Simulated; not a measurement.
# Calculations on SiH₄F

## 1. Relaxation

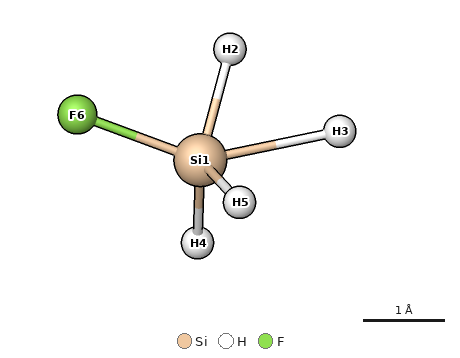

Starting structure of SiH₄F (multiplicity 2). Style: ball-and-stick. Shown at a tilt.

The run was meant to prepare an end point of a later path (reaction) calculation, from a guessed geometry; whether the relaxed structure still is that end point isn't judged here.

All numbers below come from an electronic-structure code, UKS PBE-D4/def2-SVP.

Input file:
```yaml
crystal:
  periodic: [false, false, false]
  atoms:
    - { symbol: Si, position_ang: [-0.208346, 0.007052, 0.596933] }
    - { symbol: H, position_ang: [1.184288, 0.022365, 1.092791] }
    - { symbol: H, position_ang: [1.144735, -0.03333, -0.611158] }
    - { symbol: H, position_ang: [-0.728729, 1.265461, -0.028606] }
    - { symbol: H, position_ang: [-0.71714, -1.248637, -0.044911] }
    - { symbol: F, position_ang: [-0.673408, -0.01291, 2.17635] }
magnetization:
  spin_polarized: true
  initial_magnetization: 1
basis:
  gaussian: { orbitals: def2-SVP }
hamiltonian:
  xc: pbe
  dispersion: d4
relax:
  f_tol: 0.03
  max_steps: 50
```

Run as
```bash
dft run input.yaml --threads 1 --pin off --max-ram 2048MiB --backend cpu --events-out ev --progress --plain --runs-dir out
```

Where does the relaxation end?

The atom that moves furthest after the best rigid fit is H3 (1.02 Å). Largest moves by element: H 1.02 Å, F 0.50 Å, Si 0.33 Å. Some distances before and after: Si1–H3 1.814 → 3.028 Å, Si1–H2 1.478 → 1.501 Å, Si1–F6 1.647 → 1.640 Å. Among the angles between lasting bonds that change: H2–Si1–F6 86.8° → 108.6°, H2–Si1–H5 118.2° → 110.3°, H2–Si1–H4 117.3° → 110.3°. Over 10 accepted moves (12 points after the start) the energy falls by 0.326 eV. Largest force component: 1.4 eV/Å at the start, 0.0033 eV/Å at the end. The line search rejected the trial steps at points 9, 11 of the run, counted from 0. The forces were under the threshold at step 8 (counted from 0), but the run went on from there.

Final geometry:

```xyz
6

Si   -0.2624    0.0011    0.9210
H     1.1903    0.0035    1.2994
H     1.4256   -0.0065   -1.5930
H    -0.5962    1.2289    0.1244
H    -0.5953   -1.2347    0.1369
F    -1.1607    0.0077    2.2928
```

After the run, drawn alike:

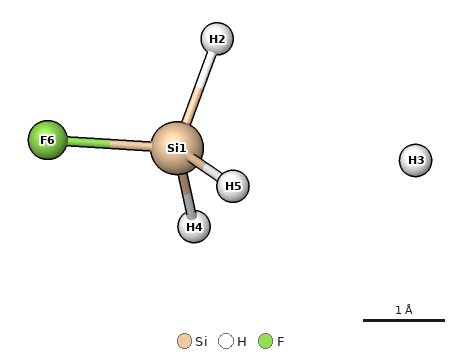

## 2. Relaxation

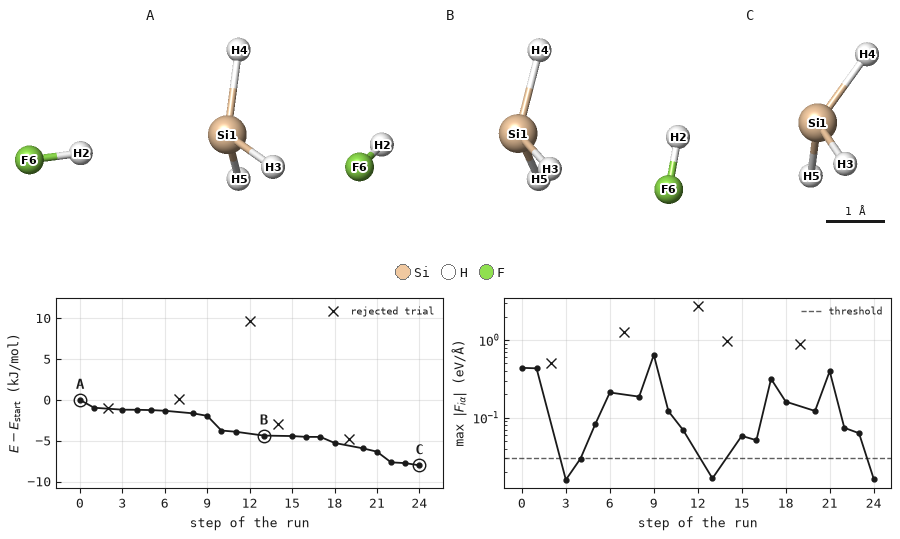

Frames of a relaxation of SiH4F (multiplicity 2), marked on the history of the run. A ball-and-stick model, seen at a tilt.

The run was meant to prepare an end point of a later path (reaction) calculation, from a guessed geometry; whether the relaxed structure still is that end point isn't judged here.

The calculation used an electronic-structure code, UKS PBE-D4/def2-SVP.

The input:
```yaml
crystal:
  periodic: [false, false, false]
  atoms:
    - { symbol: Si, position_ang: [0.000218, 0.0, -0.305735] }
    - { symbol: H, position_ang: [-0.003878, -1.0e-06, 2.351792] }
    - { symbol: H, position_ang: [1.445948, 0.0, -0.715315] }
    - { symbol: H, position_ang: [-0.72215, 1.251828, -0.716932] }
    - { symbol: H, position_ang: [-0.72215, -1.251828, -0.716932] }
    - { symbol: F, position_ang: [0.003413, 0.0, 3.284521] }
magnetization:
  spin_polarized: true
  initial_magnetization: 1
basis:
  gaussian: { orbitals: def2-SVP }
hamiltonian:
  xc: pbe
  dispersion: d4
relax:
  f_tol: 0.03
  max_steps: 50
```

Command:
```bash
dft run input.yaml --threads 1 --pin off --max-ram 2048MiB --backend cpu --events-out ev --progress --plain --runs-dir out
```

**What happens along the run?**

After 19 accepted moves (24 points after the start) the energy has fallen by 8.02 kJ/mol. Largest force component: 0.44 eV/Å at the start, 0.016 eV/Å at the end. The line search rejected the trial steps at points 2, 7, 12, 14, 19 of the run, counted from 0. The forces were under the threshold at step 3 (counted from 0), but the run went on from there. The atom that moves furthest after the best rigid fit is F6 (0.87 Å). By element the largest moves are F 0.87 Å, H 0.52 Å, Si 0.27 Å. Among the contacts that change: H2–F6 0.933 → 0.942 Å. From step 0 to 13: F6 moves most (0.59 Å), energy −4.37 kJ/mol. From step 13 to 24: F6 moves most (0.57 Å), energy −3.64 kJ/mol.

Limits of the set-up: the start holds two separate molecules, 2.7 Å apart at their closest, whose relative position is a soft coordinate.

## 3. Path

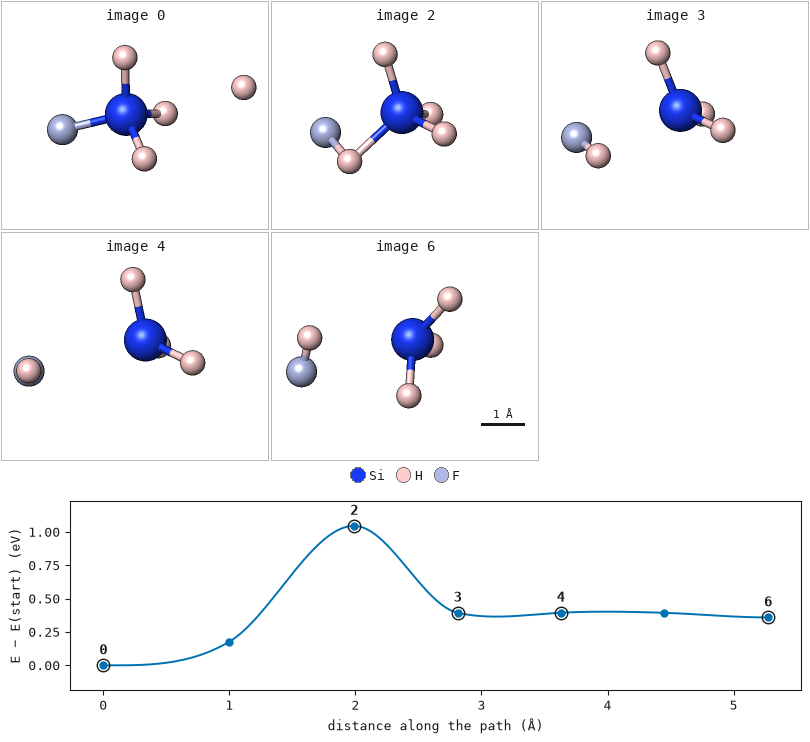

A nudged-elastic-band calculation for SiH$_{4}$F (multiplicity 2), made up at the start of SiH3F and H. Images are numbered from 0 (start) to 6 (end). The picture is a ball-and-stick view, seen at a tilt.

Theory: UKS PBE-D4/def2-SVP. Set-up: 5 movable images; climbing image; force threshold 0.03 eV/Å; iteration limit 60; starting path through a guess of the saddle point.

Q: Describe the mechanism and the energy profile.

A: The highest point, image 2, lies 1.05 eV above the start and 0.69 eV above the end; the end is at +0.36 eV relative to the start. Breaking: F–Si (1.64 → 2.94 Å), H–Si (1.50 → 2.52 Å). Forming: F–H (2.55 → 0.94 Å), H–Si (3.03 → 1.50 Å). The band is converged.

Limits of the set-up: the start holds two separate molecules, 2.9 Å apart at their closest, whose relative position is a soft coordinate.

Cost: 70 s on 1 thread of Intel(R) Xeon(R) 6975P-C (Granite Rapids) (shared host), peak memory 0.12 GiB.
